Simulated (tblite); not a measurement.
**C4H7BCl3Ga: geometry relaxation (part 1 of 3)**

- system: C4H7BCl3Ga
- method: GFN2-xTB geometry optimisation, gas phase (tblite 0.8.0)

It belongs to a series of runs on one base structure; here: H on C replaced by CH2Cl.

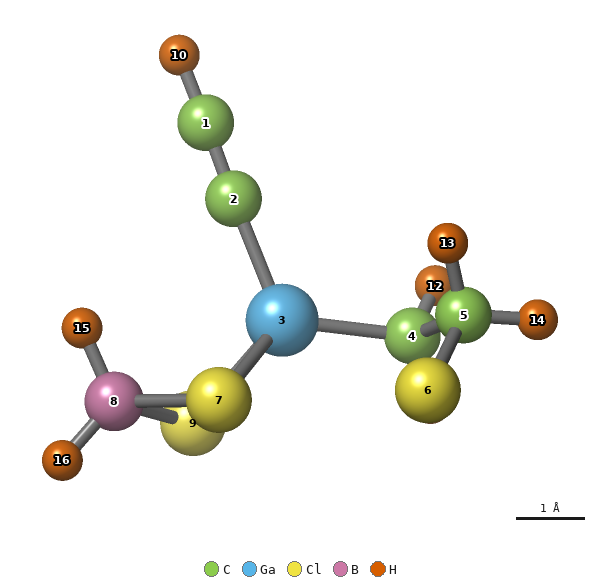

*The structure as given in the input (ball-and-stick view, seen at a tilt; atoms are numbered from 1 in the order of the input). Sticks mark near contacts.*

### Input file
```
{"job": {"kind": "relax", "xc": "GFN2-xTB", "basis": "xTB"}, "charge": 0, "multiplicity": 1}
C      0.239200     3.084900     0.678400
C      0.055700     1.955500     0.306600
Ga    -0.185100     0.114100    -0.269200
C      1.431800    -0.849000    -0.817000
C      2.049100    -1.496100     0.423200
Cl     0.894500    -2.628600     1.154700
Cl    -1.768200    -0.994300     0.731400
B     -2.976600     0.153900    -0.107500
Cl    -1.905400    -0.066800    -1.630200
H      0.380600     4.104700     0.997400
H      1.263200    -1.578600    -1.645200
H      2.174200    -0.130900    -1.201700
H      2.290800    -0.696600     1.187600
H      3.002600    -1.981600     0.104400
H     -2.872200     1.273300     0.273100
H     -4.081800    -0.254900    -0.197300
```

The first line tells a small driver script what to run in tblite; the rest is the geometry in Å.

Hardware: 1 CPU thread, shared host.

Launch command:
```bash
OMP_NUM_THREADS=1 python <driver script> task.json out
```

### What the program printed
```
step      E/eV     max force
  0    -768.20491    2.908
  1    -768.46431    2.030
  2    -768.57894    6.740
  3    -768.80759    1.093
  4    -768.84406    0.575
  5    -768.89290    0.446
  6    -768.91044    0.408
  7    -768.92742    0.239
  8    -768.93957    0.327
  9    -768.95464    0.388
 10    -768.97308    0.408
 11    -768.99343    0.461
 12    -769.01052    0.473
 13    -769.02574    0.434
 14    -769.04345    0.367
 15    -769.06604    0.405
 16    -769.08678    0.269
 17    -769.10054    0.232
 18    -769.10930    0.232
 19    -769.11798    0.239
 20    -769.13162    0.322
 21    -769.14799    0.312
 22    -769.16285    0.311
 23    -769.17398    0.254
 24    -769.18350    0.243
 25    -769.19129    0.249
 26    -769.19793    0.247
 27    -769.20442    0.245
 28    -769.21178    0.264
 29    -769.22049    0.306
 30    -769.22865    0.249
 31    -769.23538    0.252
 32    -769.24043    0.219
 33    -769.24707    0.174
 34    -769.25282    0.187
 35    -769.26055    0.275
 36    -769.26796    0.336
 37    -769.27702    0.321
 38    -769.28768    0.225
 39    -769.29931    0.220
 40    -769.30806    0.337
 41    -769.31305    0.561
 42    -769.32442    0.456
 43    -769.33644    0.214
 44    -769.34694    0.205
 45    -769.35502    0.276
 46    -769.36362    0.316
 47    -769.36982    0.395
 48    -769.37751    0.227
 49    -769.38307    0.241
 50    -769.39164    0.163
 51    -769.39500    0.159
 52    -769.39930    0.153
 53    -769.40184    0.165
 54    -769.40469    0.204
 55    -769.40686    0.115
 56    -769.40897    0.113
 57    -769.41088    0.140
 58    -769.41282    0.145
 59    -769.41510    0.234
 60    -769.41749    0.130
 61    -769.41957    0.111
 62    -769.42114    0.104
 63    -769.42340    0.230
 64    -769.42697    0.219
 65    -769.43188    0.221
 66    -769.43636    0.168
 67    -769.43990    0.133
 68    -769.44319    0.185
 69    -769.44663    0.202
 70    -769.45021    0.263
 71    -769.45343    0.170
 72    -769.45556    0.145
 73    -769.45665    0.110
 74    -769.45837    0.116
 75    -769.46048    0.123
 76    -769.46196    0.089
 77    -769.46321    0.109
 78    -769.46434    0.077
 79    -769.46526    0.088
 80    -769.46586    0.063
 81    -769.46636    0.062
 82    -769.46695    0.066
 83    -769.46751    0.045
 84    -769.46796    0.046
 85    -769.46835    0.043
 86    -769.46882    0.054
 87    -769.46950    0.070
 88    -769.47036    0.070
 89    -769.47113    0.052
 90    -769.47165    0.060
 91    -769.47200    0.037
 92    -769.47229    0.046
 93    -769.47254    0.046
 94    -769.47281    0.048
 95    -769.47312    0.049
 96    -769.47348    0.049
 97    -769.47386    0.053
 98    -769.47424    0.052
 99    -769.47470    0.059
100    -769.47525    0.062
101    -769.47578    0.053
102    -769.47613    0.041
103    -769.47633    0.029
104    -769.47648    0.027
105    -769.47660    0.029
106    -769.47667    0.018
107    -769.47671    0.015
108    -769.47674    0.016
109    -769.47677    0.020
110    -769.47680    0.021
111    -769.47683    0.014
112    -769.47686    0.013
113    -769.47689    0.019
114    -769.47694    0.023
115    -769.47699    0.020
116    -769.47704    0.019
117    -769.47709    0.022
118    -769.47717    0.033
119    -769.47727    0.037
120    -769.47737    0.027
121    -769.47745    0.023
122    -769.47754    0.023
123    -769.47767    0.033
124    -769.47783    0.038
125    -769.47801    0.031
126    -769.47817    0.030
127    -769.47831    0.033
128    -769.47848    0.043
129    -769.47867    0.045
130    -769.47884    0.030
131    -769.47894    0.028
132    -769.47899    0.024
133    -769.47903    0.013
134    -769.47906    0.010
135    -769.47907    0.021
136    -769.47908    0.008
```

### Trajectory as extended XYZ (Å, eV, eV/Å), 30 of the 137 frames kept, from step=0 to step=136
```
16
Properties=species:S:1:pos:R:3:forces:R:3 step=0 energy=-768.20491
C     0.2392    3.0849    0.6784    0.1230   1.1320   0.3560
C     0.0557    1.9555    0.3066   -0.0950  -0.1080   0.1070
Ga   -0.1851    0.1141   -0.2692    0.0730   0.0920   0.1190
C     1.4318   -0.8490   -0.8170    0.6130  -0.3390  -0.5740
C     2.0491   -1.4961    0.4232    1.0110   0.6310  -0.2240
Cl    0.8945   -2.6286    1.1547    0.3320   0.1860  -0.1060
Cl   -1.7682   -0.9943    0.7314   -0.9280  -0.5640   2.6750
B    -2.9766    0.1539   -0.1075    0.4330  -0.2150  -0.2460
Cl   -1.9054   -0.0668   -1.6302   -1.0640   1.1630  -2.4440
H     0.3806    4.1047    0.9974   -0.0730  -0.7270  -0.2340
H     1.2632   -1.5786   -1.6452    0.1980   0.1450   0.5970
H     2.1742   -0.1309   -1.2017   -0.0120  -0.1020  -0.0270
H     2.2908   -0.6966    1.1876   -0.2510  -0.8340  -0.6150
H     3.0026   -1.9816    0.1044   -0.6540  -0.1420   0.6210
H    -2.8722    1.2733    0.2731   -0.0120  -0.1400   0.0960
H    -4.0818   -0.2549   -0.1973    0.3050  -0.1780  -0.0980
16
Properties=species:S:1:pos:R:3:forces:R:3 step=5 energy=-768.89290
C     0.2357    3.1011    0.6841   -0.0230   0.1070   0.0540
C     0.0442    1.9619    0.3299   -0.0740   0.0660   0.1340
Ga   -0.2201    0.0942   -0.2619   -0.1920  -0.1360   0.0120
C     1.4683   -0.8454   -0.8395    0.1890  -0.1110  -0.0840
C     2.0826   -1.4841    0.3951    0.3970   0.2030   0.0090
Cl    0.9324   -2.6007    1.1355   -0.1500  -0.0270  -0.0290
Cl   -1.8607   -0.9843    0.9259   -0.1070   0.3580   0.0130
B    -2.9451    0.1349   -0.1314   -0.0450   0.0420  -0.0270
Cl   -1.9992    0.0431   -1.7797   -0.0500   0.1790   0.2470
H     0.3850    4.1069    0.9963   -0.0180  -0.2880  -0.1050
H     1.2882   -1.6008   -1.6153    0.1230   0.0120   0.0730
H     2.1958   -0.1215   -1.2301   -0.0590  -0.0630  -0.0960
H     2.2893   -0.7263    1.1638    0.0990  -0.1020  -0.1700
H     3.0005   -2.0316    0.1549   -0.0970  -0.0420   0.1080
H    -2.8669    1.2434    0.2767   -0.0040   0.0000   0.0030
H    -4.0376   -0.2819   -0.2158    0.0100  -0.2000  -0.1420
16
Properties=species:S:1:pos:R:3:forces:R:3 step=9 energy=-768.95464
C     0.2250    3.0938    0.6876   -0.0620  -0.2630  -0.0450
C     0.0203    1.9502    0.3564   -0.0630  -0.1590   0.0180
Ga   -0.2494    0.0641   -0.2566    0.3830   0.0410   0.0490
C     1.4969   -0.8523   -0.8469   -0.0660   0.0350   0.0260
C     2.1205   -1.4758    0.3875   -0.2100  -0.1510   0.0200
Cl    0.9199   -2.5831    1.1171    0.0230   0.2140  -0.0720
Cl   -1.8967   -0.9072    0.9655    0.0720  -0.0670   0.1280
B    -2.9604    0.1448   -0.1386   -0.1690   0.1130   0.0670
Cl   -2.0207    0.1005   -1.7537    0.1390   0.0080  -0.0770
H     0.3886    4.0900    0.9870    0.0190   0.0800   0.0100
H     1.3205   -1.6177   -1.6061    0.0520  -0.0830  -0.0520
H     2.1971   -0.1225   -1.2647    0.0090   0.0240  -0.0460
H     2.3227   -0.7255    1.1480    0.1520   0.0840   0.0610
H     3.0110   -2.0645    0.1795    0.0960  -0.0330  -0.0450
H    -2.8761    1.2434    0.2781   -0.2940   0.1890   0.0200
H    -4.0268   -0.3295   -0.2516   -0.0810  -0.0310  -0.0620
16
Properties=species:S:1:pos:R:3:forces:R:3 step=14 energy=-769.04345
C     0.1964    3.0305    0.6927    0.1000   0.2220   0.0820
C    -0.0269    1.8802    0.4067    0.1430  -0.0680   0.0180
Ga   -0.1799    0.0184   -0.2247   -0.3180  -0.1560   0.0700
C     1.5395   -0.8660   -0.8698    0.2190  -0.0880  -0.0670
C     2.1556   -1.4802    0.3834    0.2550   0.2160  -0.1510
Cl    0.8855   -2.4870    1.0862   -0.0930   0.0350   0.2180
Cl   -1.9234   -0.8032    1.0403   -0.1070   0.0940  -0.1370
B    -3.0302    0.1942   -0.1250    0.2070  -0.0410  -0.0410
Cl   -1.9858    0.1793   -1.7111    0.0510  -0.0210   0.1700
H     0.3876    4.0389    0.9595   -0.1020  -0.1670  -0.0380
H     1.3828   -1.6626   -1.6079   -0.0350   0.0870   0.0020
H     2.2043   -0.1231   -1.3231    0.1190  -0.0640   0.0520
H     2.4221   -0.7165    1.1262   -0.0670  -0.1100  -0.1120
H     3.0326   -2.1094    0.1939   -0.1470   0.0350  -0.0650
H    -3.0321    1.3078    0.2812   -0.3000  -0.1450  -0.0820
H    -4.0360   -0.3925   -0.3201    0.0740   0.1700   0.0810
16
Properties=species:S:1:pos:R:3:forces:R:3 step=19 energy=-769.11798
C     0.1919    2.9731    0.7051    0.0200  -0.1900  -0.0170
C    -0.0090    1.8075    0.4619    0.2340   0.0190   0.0440
Ga   -0.1741   -0.0639   -0.1760    0.1690   0.0540   0.0270
C     1.6005   -0.8754   -0.9036   -0.2080   0.1090  -0.0130
C     2.2048   -1.4665    0.3533   -0.1690  -0.1270   0.0940
Cl    0.8588   -2.3605    1.1171    0.1010   0.1220   0.1000
Cl   -1.9856   -0.6962    1.0856   -0.0820  -0.0710   0.1190
B    -3.0574    0.2299   -0.1267   -0.1690  -0.0660  -0.0620
Cl   -1.9413    0.2454   -1.6401   -0.0460   0.0300  -0.0850
H     0.3594    3.9864    0.9365   -0.0490   0.0970   0.0360
H     1.4317   -1.6830   -1.6223    0.0060   0.0390  -0.0960
H     2.2600   -0.1379   -1.3648    0.0810  -0.0140   0.0130
H     2.5022   -0.7159    1.0835    0.0850   0.1350  -0.0490
H     3.0295   -2.1562    0.1805   -0.0090  -0.0930  -0.0410
H    -3.2590    1.3247    0.2579    0.1060   0.0580  -0.0190
H    -4.0200   -0.4026   -0.3594   -0.0710  -0.1040  -0.0530
16
Properties=species:S:1:pos:R:3:forces:R:3 step=23 energy=-769.17398
C     0.2146    2.9186    0.7261    0.0140   0.0830   0.0350
C     0.1138    1.7345    0.5194    0.0890   0.0370   0.1170
Ga   -0.1446   -0.1102   -0.1258   -0.1110   0.0900   0.0360
C     1.6111   -0.8688   -0.9227    0.0860  -0.1130  -0.1490
C     2.2123   -1.4653    0.3387    0.0930   0.1010  -0.0600
Cl    0.8656   -2.2176    1.2052   -0.1540   0.0320   0.1330
Cl   -2.0720   -0.6298    1.1374    0.0970   0.0120  -0.0790
B    -3.1291    0.2428   -0.1528    0.0560  -0.0860   0.1380
Cl   -1.9246    0.3005   -1.5863    0.0070  -0.0280  -0.0810
H     0.3054    3.9520    0.9271   -0.0020  -0.0540   0.0140
H     1.4679   -1.6540   -1.6670   -0.1370  -0.1980  -0.0510
H     2.3239   -0.1773   -1.3781   -0.0990   0.2190   0.0830
H     2.5879   -0.6845    1.0024    0.1280  -0.0120  -0.0340
H     2.9864   -2.2115    0.1536   -0.0410  -0.0340   0.0560
H    -3.3857    1.3324    0.2200    0.0510  -0.0150  -0.0470
H    -4.0407   -0.4528   -0.4088   -0.0760  -0.0340  -0.1100
16
Properties=species:S:1:pos:R:3:forces:R:3 step=28 energy=-769.21178
C     0.2323    2.9135    0.7461   -0.0020  -0.1720   0.0140
C     0.2048    1.7176    0.5767   -0.0510   0.1400   0.0630
Ga   -0.1475   -0.1018   -0.1102    0.1250   0.0280  -0.0590
C     1.6099   -0.8884   -0.9463   -0.2360   0.1010   0.0620
C     2.2158   -1.4558    0.3232   -0.0760  -0.1130   0.1000
Cl    0.8540   -2.1306    1.2739    0.1400   0.1730  -0.0390
Cl   -2.0789   -0.6159    1.1270    0.0050  -0.0730   0.0350
B    -3.1500    0.2157   -0.1497    0.0390   0.0530  -0.1470
Cl   -1.9229    0.3015   -1.5842    0.0110  -0.0240  -0.0550
H     0.2837    3.9491    0.9367    0.0380   0.0370   0.0320
H     1.4500   -1.6740   -1.6939    0.0880   0.0330   0.0660
H     2.3012   -0.1476   -1.3606   -0.1440  -0.0440  -0.1100
H     2.6504   -0.6731    0.9480    0.0180  -0.0070  -0.0520
H     2.9480   -2.2448    0.1593   -0.0150  -0.0910   0.0270
H    -3.3962    1.3199    0.1925   -0.0520  -0.0910   0.0090
H    -4.0621   -0.4764   -0.4499    0.1110   0.0510   0.0540
16
Properties=species:S:1:pos:R:3:forces:R:3 step=33 energy=-769.24707
C     0.2550    2.8931    0.7881   -0.0100   0.1150   0.0410
C     0.2836    1.6936    0.6593   -0.1320  -0.0890  -0.0710
Ga   -0.1293   -0.0842   -0.0937   -0.1540  -0.0130   0.0610
C     1.5714   -0.8981   -0.9550    0.1340  -0.0670   0.0230
C     2.2163   -1.4557    0.3128    0.0360   0.0810  -0.0630
Cl    0.8727   -1.9597    1.3666    0.0420  -0.0070   0.1440
Cl   -2.0914   -0.6091    1.1252    0.0170   0.0270  -0.1100
B    -3.1516    0.2042   -0.1893   -0.0230  -0.0490   0.0110
Cl   -1.9051    0.3056   -1.5925    0.0660   0.0400   0.0340
H     0.2706    3.9356    0.9561    0.0660  -0.0190   0.0540
H     1.4578   -1.6870   -1.7043   -0.0820   0.0090   0.0220
H     2.2277   -0.1343   -1.3847   -0.0230  -0.0570  -0.0670
H     2.7431   -0.6704    0.8574    0.0400  -0.0300  -0.0030
H     2.8813   -2.3126    0.1703   -0.1350   0.0810  -0.0490
H    -3.4585    1.2864    0.1617    0.0670   0.0530  -0.0040
H    -4.0512   -0.4984   -0.4894    0.0920  -0.0740  -0.0230
16
Properties=species:S:1:pos:R:3:forces:R:3 step=38 energy=-769.28768
C     0.2629    2.8950    0.8422    0.0140  -0.0210   0.0160
C     0.2496    1.6949    0.7034   -0.0800   0.0970  -0.0920
Ga   -0.1640   -0.0701   -0.0696    0.2100  -0.0770  -0.0160
C     1.5281   -0.9120   -0.9493   -0.1990   0.0650  -0.0260
C     2.2176   -1.4305    0.3058   -0.0220  -0.0220   0.0890
Cl    0.9317   -1.8030    1.5086    0.1290   0.1520  -0.1050
Cl   -2.0805   -0.6218    1.0805   -0.0420  -0.0970   0.1100
B    -3.1281    0.1831   -0.2334    0.0580   0.0480   0.0340
Cl   -1.8659    0.3274   -1.6230   -0.0540   0.0570   0.0120
H     0.3183    3.9349    1.0187    0.0400  -0.0330   0.0620
H     1.4163   -1.7134   -1.6830   -0.1870  -0.0920   0.0540
H     2.1184   -0.1407   -1.4548    0.1420  -0.0220   0.1660
H     2.8484   -0.6778    0.7800    0.0090  -0.0260  -0.0720
H     2.7704   -2.3573    0.1635    0.0870   0.0250  -0.0360
H    -3.4447    1.2609    0.1353   -0.0200  -0.0610  -0.0870
H    -3.9862   -0.5607   -0.5362   -0.0830   0.0080  -0.1080
16
Properties=species:S:1:pos:R:3:forces:R:3 step=42 energy=-769.32442
C     0.2783    2.8967    0.8968    0.0190   0.0640   0.0090
C     0.2174    1.7042    0.7189   -0.0530  -0.0570  -0.1290
Ga   -0.1542   -0.0834   -0.0441   -0.2300   0.3730   0.1250
C     1.4701   -0.9207   -0.9453    0.1450  -0.0690   0.0770
C     2.2119   -1.4100    0.3009    0.1010  -0.0700  -0.1220
Cl    1.0221   -1.6102    1.6222   -0.0040   0.0280  -0.0560
Cl   -2.0845   -0.6611    1.0668    0.0080   0.0010  -0.0310
B    -3.1063    0.1603   -0.2680   -0.0320  -0.0810  -0.1000
Cl   -1.8374    0.3592   -1.6452    0.0240  -0.0430   0.1730
H     0.3638    3.9321    1.0927    0.0180  -0.0770   0.0560
H     1.3251   -1.7458   -1.6504   -0.0720   0.0270   0.0650
H     2.0629   -0.1625   -1.4683    0.0400  -0.0730   0.0180
H     2.9432   -0.6967    0.6824   -0.0060   0.0000  -0.1420
H     2.6769   -2.3801    0.1433    0.1240  -0.0560   0.1000
H    -3.4552    1.2281    0.0874   -0.0250  -0.0240   0.0370
H    -3.9417   -0.6011   -0.6016   -0.0580   0.0570  -0.0810
16
Properties=species:S:1:pos:R:3:forces:R:3 step=47 energy=-769.36982
C     0.2972    2.9224    0.9723   -0.0110  -0.1190  -0.0300
C     0.1196    1.7591    0.7010    0.1130   0.3610   0.1120
Ga   -0.1900   -0.0270   -0.0065    0.0530  -0.0140   0.0240
C     1.4015   -0.9428   -0.9078    0.0510  -0.0160  -0.0120
C     2.2341   -1.4058    0.2808    0.0250   0.0470   0.1160
Cl    1.1632   -1.3567    1.7320    0.1590  -0.0930  -0.1230
Cl   -2.0832   -0.7270    1.0343   -0.1000  -0.0210  -0.0860
B    -3.0829    0.1103   -0.3387    0.0080   0.0490   0.0770
Cl   -1.7925    0.3895   -1.6440    0.0400  -0.0680  -0.1210
H     0.4570    3.9317    1.2298   -0.0010   0.0460   0.0510
H     1.1636   -1.7863   -1.5635    0.0230   0.0260  -0.0120
H     1.9783   -0.2215   -1.4921    0.0180  -0.0570  -0.1540
H     3.0641   -0.7306    0.5078   -0.1130  -0.1090  -0.0620
H     2.6027   -2.4253    0.1630   -0.0160   0.0320   0.1740
H    -3.4453    1.1630    0.0434   -0.1360  -0.0140   0.0910
H    -3.8951   -0.6440   -0.7232   -0.1120  -0.0520  -0.0450
16
Properties=species:S:1:pos:R:3:forces:R:3 step=52 energy=-769.39930
C     0.3193    2.9639    1.0102   -0.0080  -0.0470   0.0250
C     0.1367    1.8082    0.7144    0.0210   0.1120   0.0460
Ga   -0.1816    0.0056    0.0157    0.0570   0.0360   0.0010
C     1.3877   -0.9543   -0.9003    0.0020  -0.0290  -0.0420
C     2.2441   -1.4091    0.2783    0.0670   0.0260  -0.0690
Cl    1.2416   -1.2748    1.7594   -0.0070   0.0250  -0.0330
Cl   -2.1087   -0.7611    0.9912    0.0780  -0.0260   0.0150
B    -3.0976    0.0880   -0.3589   -0.1050  -0.0140  -0.1100
Cl   -1.7750    0.3693   -1.6602   -0.1010   0.0410   0.0570
H     0.4825    3.9643    1.3021    0.0000   0.0120   0.0080
H     1.1039   -1.7967   -1.5388    0.0190  -0.0580   0.0520
H     1.9595   -0.2661   -1.5328    0.0000  -0.0710  -0.0130
H     3.1047   -0.7535    0.4176   -0.0430  -0.0560   0.0930
H     2.5786   -2.4464    0.2219   -0.0380   0.0590  -0.0310
H    -3.4884    1.1248    0.0499    0.0090  -0.0230  -0.0370
H    -3.9150   -0.6533   -0.7811    0.0490   0.0100   0.0370
16
Properties=species:S:1:pos:R:3:forces:R:3 step=56 energy=-769.40897
C     0.3262    2.9856    1.0450    0.0060  -0.0260   0.0170
C     0.1177    1.8406    0.7267    0.0520   0.0240   0.0180
Ga   -0.1661    0.0271    0.0303   -0.0630   0.0490  -0.0600
C     1.3777   -0.9683   -0.9033    0.0210   0.0020   0.0250
C     2.2559   -1.4027    0.2659   -0.0580  -0.0120   0.0870
Cl    1.2873   -1.2051    1.7697   -0.0090   0.0200  -0.0510
Cl   -2.1012   -0.7775    0.9717    0.0340   0.0170  -0.0250
B    -3.1106    0.0785   -0.3896    0.0620  -0.0330   0.0880
Cl   -1.7858    0.3839   -1.6559    0.0430   0.0710  -0.0300
H     0.5088    3.9796    1.3475   -0.0220   0.0060   0.0090
H     1.0700   -1.8304   -1.5043    0.0040  -0.0040   0.0430
H     1.9398   -0.3057   -1.5687    0.0190  -0.0590  -0.0340
H     3.1374   -0.7748    0.3893   -0.0280   0.0060  -0.0100
H     2.5525   -2.4503    0.2388    0.0110  -0.0010  -0.0570
H    -3.5089    1.1026    0.0402   -0.0340  -0.0160  -0.0340
H    -3.9082   -0.6742   -0.8147   -0.0390  -0.0450   0.0150
16
Properties=species:S:1:pos:R:3:forces:R:3 step=61 energy=-769.41957
C     0.3419    3.0095    1.0896   -0.0070  -0.0080  -0.0210
C     0.1372    1.8712    0.7447    0.0170   0.0060  -0.0100
Ga   -0.1651    0.0693    0.0153    0.0810   0.0220  -0.0620
C     1.3685   -0.9783   -0.8998   -0.0220   0.0030  -0.0350
C     2.2539   -1.3997    0.2694    0.0060  -0.0010  -0.0810
Cl    1.3193   -1.1322    1.7692   -0.0780  -0.0400   0.0670
Cl   -2.0829   -0.7883    0.9430    0.0120   0.0230   0.0110
B    -3.1141    0.0501   -0.3971   -0.0110   0.0380  -0.0500
Cl   -1.7887    0.4247   -1.6609   -0.0100   0.0140  -0.0060
H     0.5189    4.0037    1.3983   -0.0150  -0.0410   0.0220
H     1.0364   -1.8625   -1.4535   -0.0790  -0.0010   0.0110
H     1.9385   -0.3732   -1.6121    0.0090  -0.0140   0.0230
H     3.1522   -0.7926    0.3597    0.0220   0.0400  -0.0140
H     2.5292   -2.4543    0.2381   -0.0120   0.0220   0.0690
H    -3.5440    1.0670    0.0190   -0.0140  -0.0230   0.0590
H    -3.9086   -0.7056   -0.8345    0.1030  -0.0380   0.0170
```

Run time: the GFN2-xTB geometry optimisation behind this (16 atoms in its input) took 2.8 s of wall time on one thread of Arm Neoverse N1, with a peak memory of 0.18 GiB. The machine was shared, so the time is rough.
